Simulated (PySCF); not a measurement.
Core-level calculation of C4H5FOSi

- system: C4H5FOSi, SMILES Fc1coc([SiH3])c1
- method: delta-SCF UKS SCAN, def2-TZVP on the ionised atom, pcseg-1 elsewhere, spin-free X2C (PySCF 2.14.0)

Figures and captions count atoms from 1; the log counts them from 0 in places.

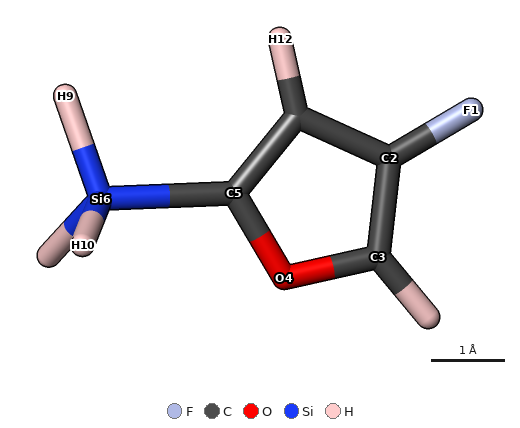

*The input geometry (stick view, seen at a tilt; atoms are numbered from 1 in the order of the input).*

Bond lengths as drawn: C–C 1.36 to 1.42 Å, C–F 1.32 Å, C–H 1.09 Å, C–O 1.35 to 1.36 Å, C–Si 1.87 Å and H–Si 1.49 Å.

The input:
```
{"job": {"kind": "xps", "basis": "def2-TZVP"}, "charge": 0, "multiplicity": 1}
F     -2.842272     0.990394     1.085371
C     -1.793547     0.393502     0.548398
C     -1.789580    -0.799831    -0.113795
O     -0.531794    -1.073772    -0.506121
C      0.283568    -0.062412    -0.103588
Si     2.106000    -0.153716    -0.506143
C     -0.459745     0.880784     0.562072
H     -2.566923    -1.517639    -0.357955
H      2.750247     1.018932     0.153116
H      2.333442    -0.089607    -1.980605
H      2.695510    -1.422255     0.014377
H     -0.104937     1.809610     1.002834
```

The first line tells a small driver script what to run in PySCF; the rest is the geometry in Å.

Launch command:
```bash
OMP_NUM_THREADS=1 python <driver script> task.json out
```

Log:
```
ground state, core basis on atom 0 (F), 144 functions
  cycle   1  E = -620.49013090  |g| = 5.51e-01
  cycle   2  E = -620.42748172  |g| = 8.40e-01
  cycle   3  E = -620.53822262  |g| = 1.50e-01
  cycle   4  E = -620.54201160  |g| = 7.19e-02
  cycle   5  E = -620.54315296  |g| = 2.24e-02
  cycle   6  E = -620.54327660  |g| = 6.21e-03
  cycle   7  E = -620.54328195  |g| = 2.99e-03
  cycle   8  E = -620.54328254  |g| = 6.90e-04
  cycle   9  E = -620.54328282  |g| = 4.26e-04
  E(ground) = -620.58327491 Eh
hole in F 1s of atom 0
  cycle   1  E = -594.16031089  |g| = 2.46e+00
[... 126 cycles left out ...]
  cycle   5  E = -609.80027864  |g| = 1.20e-01
  cycle   6  E = -609.80489764  |g| = 5.50e-02
  cycle   7  E = -609.80603428  |g| = 1.26e-02
  cycle   8  E = -609.80611141  |g| = 7.75e-03
  cycle   9  E = -609.80615750  |g| = 4.01e-03
  cycle  10  E = -609.80617888  |g| = 2.14e-03
  cycle  11  E = -609.80619033  |g| = 1.26e-03
  cycle  12  E = -609.80619646  |g| = 9.16e-04
  cycle  13  E = -609.80619684  |g| = 5.57e-04
  cycle  14  E = -609.80619791  |g| = 1.36e-04
  E(ion) = -609.84488393 Eh   <S^2> = 0.7806   hole on atom = 1.000   binding energy = 291.166 eV
```

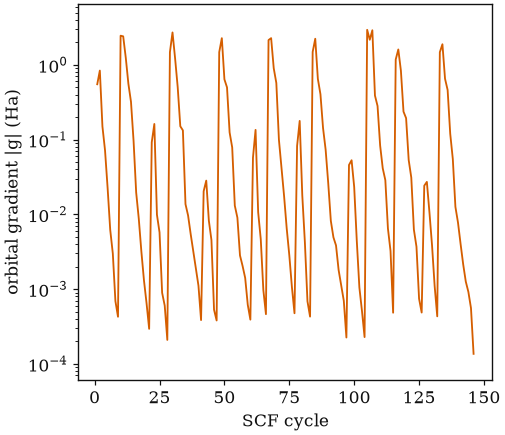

*Convergence of the self-consistent field: orbital gradient |g| against the SCF cycle.*

All cycles printed in the log are drawn one after another.

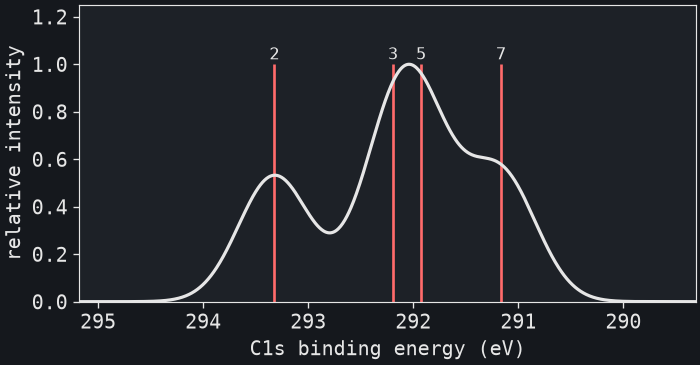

*C1s binding energies by ΔSCF of the atoms computed, labelled by atom number, with a Gaussian envelope of 0.8 eV full width.*

They run from 291.17 eV (atom 7) to 293.32 eV (atom 2).

Results in brief:

```json
{"quantity": "outcome", "value": "converged"}
{"quantity": "hardware", "value": "1 CPU thread, shared host"}
{"quantity": "wall time", "value": "48 s"}
{"quantity": "peak memory", "value": "0.54 GiB"}
```

Hardware: one thread of Arm Neoverse V1. The machine was shared with other jobs.
